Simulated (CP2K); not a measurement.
# Two attempts at InNH3 (SMILES [NH2][InH])

Aim: the energy of InNH3 at PM6.

The calculation is run with CP2K 2026.2.

3 further runs of the same task are left out: 3 set aside as unsound or not needed.

## Step 1: The molecule

The species is InNH3 (5 atoms), meant as a doublet with charge 0. As SMILES, `[NH2][InH]`. The shape is that of a PBE0-D4/def2-TZVP optimisation. This is one conformer, not always the lowest.

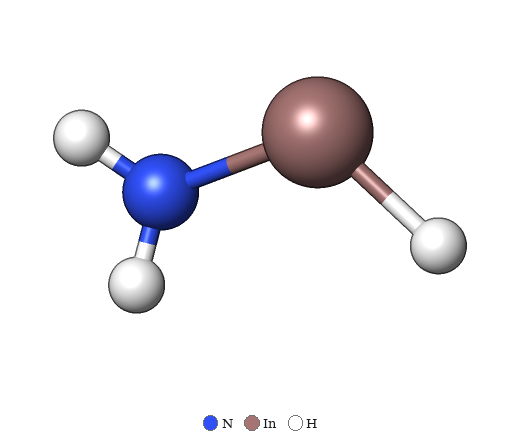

Viewed from a chosen angle; nitrogen blue, indium brown, hydrogen white.

## Step 2: Try one

Input file gas.inp:

```
&GLOBAL
 PROJECT_NAME gas
 RUN_TYPE ENERGY
 PRINT_LEVEL MEDIUM
&END

&FORCE_EVAL
 METHOD QS
 &DFT
  MULTIPLICITY 2
  LSD T
  &QUICKSTEP
   METHOD PM6
   EPS_DEFAULT 1.0E-10
   &SE
    &COULOMB
     CUTOFF [angstrom] 50
     RC_RANGE [angstrom] 0
    &END
    &EXCHANGE
     CUTOFF [angstrom] 50
     RC_RANGE [angstrom] 0
    &END
   &END
  &END
  &POISSON
   PERIODIC NONE
   POISSON_SOLVER ANALYTIC
  &END
  &SCF
   SCF_GUESS ATOMIC
   EPS_SCF 1.0E-07
   MAX_SCF 50
   &OT
    MINIMIZER DIIS
    PRECONDITIONER FULL_ALL
   &END
   &OUTER_SCF
    EPS_SCF 1.0E-07
    MAX_SCF 8
   &END
  &END
  &PRINT
   &MOMENTS
    PERIODIC F
    REFERENCE COM
    MAX_MOMENT 1
   &END
   &MO_CUBES
    NLUMO 1
    NHOMO -1
    WRITE_CUBE F
   &END
   &HIRSHFELD OFF
   &END
  &END
 &END
 &SUBSYS
  &CELL
   ABC 17.7 19.8 17.5
   PERIODIC NONE
  &END
  &COORD
   N     -0.299400    -0.736500     0.264700
   In     0.846600     0.946400     0.296000
   H     -0.846800    -0.960800    -0.554700
   H      0.017600    -1.585600     0.707600
   H      0.331900     2.262600    -0.755100
  &END
  &TOPOLOGY
   &CENTER_COORDINATES
   &END
  &END
 &END
&END
```

Started as:

```sh
$ OMP_NUM_THREADS=1 cp2k.psmp -i gas.inp > gas.out 2>&1
```

Output:

```text
Possible matches for unknown subsection

 QUICKSTEP

   keyword UKS in section %__ROOT__%FORCE_EVAL%DFT score:  104
   keyword MULTIP in section %__ROOT__%FORCE_EVAL%DFT score:  104
   keyword ROKS in section %__ROOT__%FORCE_EVAL%DFT score:  103
   enum MULLIKEN in section %__ROOT__%FORCE_EVAL%DFT for keyword PLUS_U_METHOD score:  103
   keyword SUBCELLS in section %__ROOT__%FORCE_EVAL%DFT score:  103

 *******************************************************************************
 *   ___                                                                       *
 *  /   \                                                                      *
 * [ABORT]                                                                     *
 *  \___/               unknown subsection QUICKSTEP of section DFT            *
 *    |                                                                        *
 *  O/|                                                                        *
 * /| |                                                                        *
 * / \                                               input/input_parsing.F:192 *
 *******************************************************************************

 ===== Routine Calling Stack =====

            4 section_vals_parse
            3 section_vals_parse
            2 section_vals_parse
            1 read_input

Program received signal SIGABRT: Process abort signal.

Backtrace for this error:
#0  0x5a627824f957 in ???
#1  0x5a6298b04cac in __pthread_kill_implementation
#2  0x5a6298aabfb7 in raise
#3  0x5a6298a95d37 in abort
#4  0x5a6278922d83 in ???
#5  0x5a6278924297 in ???
#6  0x5a6278a93e77 in ???
#7  0x5a6278a938f7 in ???
#8  0x5a6278a938f7 in ???
#9  0x5a6278369807 in ???
#10  0x5a6278bd4e8b in ???
#11  0x5a6278bd9d0b in ???
#12  0x5a62782f0db3 in ???
#13  0x5a62782eef13 in ???
#14  0x5a6298a96573 in __libc_start_call_main
#15  0x5a6298a96657 in __libc_start_main_impl
#16  0x5a62782ef06f in ???
#17  0xffffffffffffffff in ???
```

Run time: 0.32 s. Hardware: 1 thread of Arm Neoverse V1, shared host.

## Step 3: Reading the log

The input was rejected.

The log says `\___/               unknown subsection QUICKSTEP of section DFT`. The fault: unknown section.

## Step 4: Second attempt

Input file qs.inp:

```
&GLOBAL
    PROJECT qs
    RUN_TYPE ENERGY
    PRINT_LEVEL MEDIUM
&END GLOBAL

&FORCE_EVAL
    METHOD Quickstep
    &DFT
        MULTIPLICITY 2
        LSD T
        &QS
            METHOD PM6
            EPS_DEFAULT 1.0E-10
            &SE
                &COULOMB
                    CUTOFF [angstrom] 50
                    RC_RANGE [angstrom] 0
                &END COULOMB
                &EXCHANGE
                    CUTOFF [angstrom] 50
                    RC_RANGE [angstrom] 0
                &END EXCHANGE
            &END SE
        &END QS
        &POISSON
            PERIODIC NONE
            POISSON_SOLVER ANALYTIC
        &END POISSON
        &SCF
            SCF_GUESS ATOMIC
            EPS_SCF 1.0E-07
            MAX_SCF 50
            &OT
                MINIMIZER DIIS
                PRECONDITIONER FULL_ALL
            &END OT
            &OUTER_SCF
                EPS_SCF 1.0E-07
                MAX_SCF 8
            &END OUTER_SCF
        &END SCF
        &PRINT
            &MOMENTS
                PERIODIC F
                REFERENCE COM
                MAX_MOMENT 1
            &END MOMENTS
            &MO_CUBES
                NLUMO 1
                NHOMO -1
                WRITE_CUBE F
            &END MO_CUBES
            &HIRSHFELD OFF
            &END HIRSHFELD
        &END PRINT
    &END DFT
    &SUBSYS
        &CELL
            ABC 17.7 19.8 17.5
            PERIODIC NONE
        &END CELL
        &COORD
            N     -0.299400    -0.736500     0.264700
            In     0.846600     0.946400     0.296000
            H     -0.846800    -0.960800    -0.554700
            H      0.017600    -1.585600     0.707600
            H      0.331900     2.262600    -0.755100
        &END COORD
        &TOPOLOGY
            &CENTER_COORDINATES
            &END CENTER_COORDINATES
        &END TOPOLOGY
    &END SUBSYS
&END FORCE_EVAL
```

Started as:

```sh
$ OMP_NUM_THREADS=1 cp2k.psmp -i qs.inp > qs.out 2>&1
```

Output:

```text
CP2K| version string:                                       CP2K version 2026.2
[...]
 GLOBAL| Method name                                                        CP2K
[...]
 GLOBAL| Run type                                                         ENERGY
[...]
                             - Atoms:                                          5
[...]
                             - Spherical basis functions:                     11
[...]
 Number of electrons:                                                          6
[...]
     1 OT DIIS     0.15E+00    0.0     0.24062178        -7.7451895179 -7.75E+00
[...]
    16 OT DIIS     0.15E+00    0.0     0.00000006       -10.0405061966 -8.17E-13
  *** SCF run converged in    16 steps ***
  Core-core repulsion energy [eV]:                            291.38809507199710
  Core Hamiltonian energy [eV]:                              -440.85148186081932
  Two-electron integral energy [eV]:                         -247.50536288041121
  Electronic energy [eV]:                                    -564.60416330102487
  Total energy [eV]:                                         -273.21606822902783
  Atomic reference energy [eV]:                               275.49210387764418
  Heat of formation [kcal/mol]:                                52.48663310053067
[...]
 SE_DIPOLE| Moment [Debye]         -1.31664228      -0.59924658       0.85044391
 SE_DIPOLE| Derivative [a.u.]       0.00000000       0.00000000       0.00000000
 *** WARNING in qs_scf_post_se.F:140 :: Printing of MO cube files not ***
 *** implemented for Semi-Empirical method.                           ***
 ENERGY| Total FORCE_EVAL ( QS ) energy [hartree]            -10.040506196571084
[...]
```

Run time: 1.2 s. Hardware: 1 thread of Arm Neoverse V1, shared host.

## Step 5: Summary of results

At PM6:

```
         quantity          value
     total energy   -10.04051 Eh
    dipole moment         1.68 D
heat of formation  52.5 kcal/mol
```
